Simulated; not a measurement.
# Relaxation around C on the P site in InP

C on the P site in InP, a crystal with space group F4̄3m: charge state +1, in a supercell of 54 atoms whose total spin moment was set to 2 μB. The atoms were relaxed with r²SCAN.

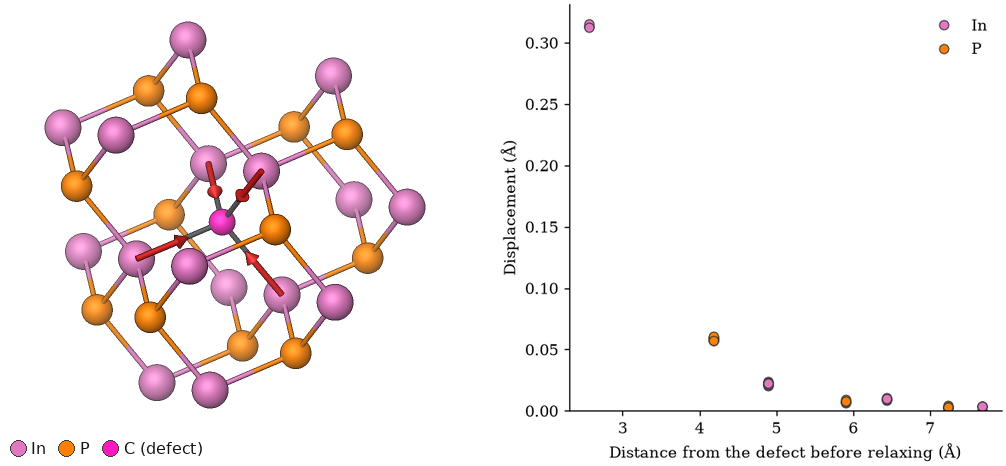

Left: the surroundings of the defect before relaxing, with arrows 5 times as long as the displacements. Right: how far each other atom moves.

The nearest neighbours of the C atom are four In. Their distance from it shrinks from 2.56 to 2.24 Å on average. The largest displacement of another atom is 0.32 Å; beyond 6.3 Å, half the shortest distance between a defect and its periodic image, no atom moves by more than 0.02 Å.

Cost of the run (relaxation of atoms, r2SCAN, spin-polarised, In27P26C, 54 atoms, charge +1, k-mesh 2×2×2, cutoff 500 eV): 20 min of wall time on 4 threads of Arm Neoverse V2, shared host.
